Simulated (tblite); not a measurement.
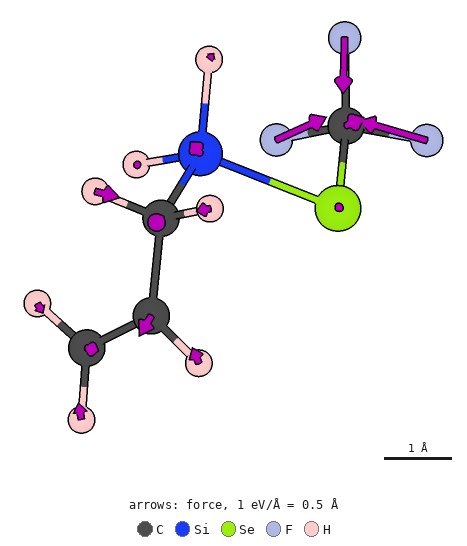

Starting geometry of C4H7F3SeSi with the computed forces as purple arrows. A ball-and-stick model, seen from a free direction.

All numbers below come from GFN2-xTB geometry optimisation, gas phase (tblite 0.8.0). 

### What follows when this structure is relaxed?

It isn't relaxed: the largest force vector, on an F atom, is 2.29 eV/Å. The final displacements have little in common with the starting forces (cosine between the two patterns 0.15). The atom that moves furthest after the best rigid fit is an H atom (1.21 Å). By element the largest moves are H 1.21 Å, F 0.65 Å, C 0.51 Å, Se 0.44 Å, Si 0.25 Å. Among the contacts that change: C–F 1.392 → 1.325 Å, C–F 1.379 → 1.339 Å, C–Si 1.868 → 1.906 Å, C–H 1.117 → 1.089 Å. Among the angles between lasting bonds that change: C–Si–Se 108.8° → 103.9°, C–C–H 118.9° → 114.7°, C–Si–H 109.5° → 113.3°. Among other motions, groups turn about C–C by about 45°. After 148 geometry steps the energy has fallen by 34.8 kJ/mol.

Run time: the GFN2-xTB geometry optimisation behind this (16 atoms in its input) took 1.1 s of wall time on one thread of Arm Neoverse V2, with a peak memory of 0.18 GiB. The host was shared with other jobs.
